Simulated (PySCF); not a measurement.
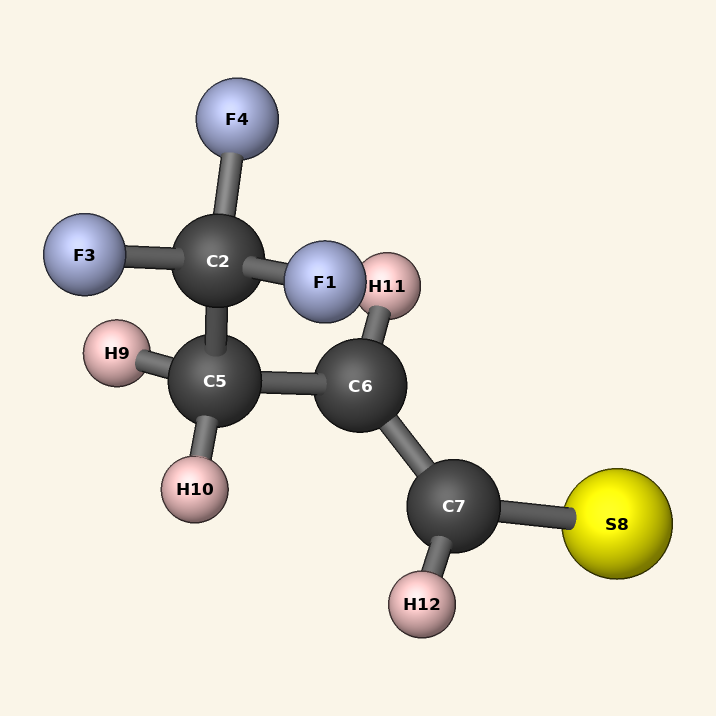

State: charge −1, singlet. Geometry: an end point of a reaction path computed with GFN2-xTB. Method: GIAO PBE0/pcSseg-1 NMR shielding, non-relativistic, gas phase (PySCF 2.14.0). Principal shieldings σ11 ≤ σ22 ≤ σ33, span Ω = σ33 − σ11, skew κ = 3(σiso − σ22)/Ω.

Give the shielding tensors of the S atoms.

```csv
atom,σ11,σ22,σ33,σiso,Ω,κ
S8,242.7,520.8,601.0,454.8,358.3,−0.55
```

Shieldings and span in ppm.

Time and hardware: the PBE0/pcSseg-1 NMR shielding run behind this (12 atoms in its input) took 17 s of wall time on one thread of Arm Neoverse V1, with a peak memory of 0.78 GiB. The host was shared, so the time is rough.
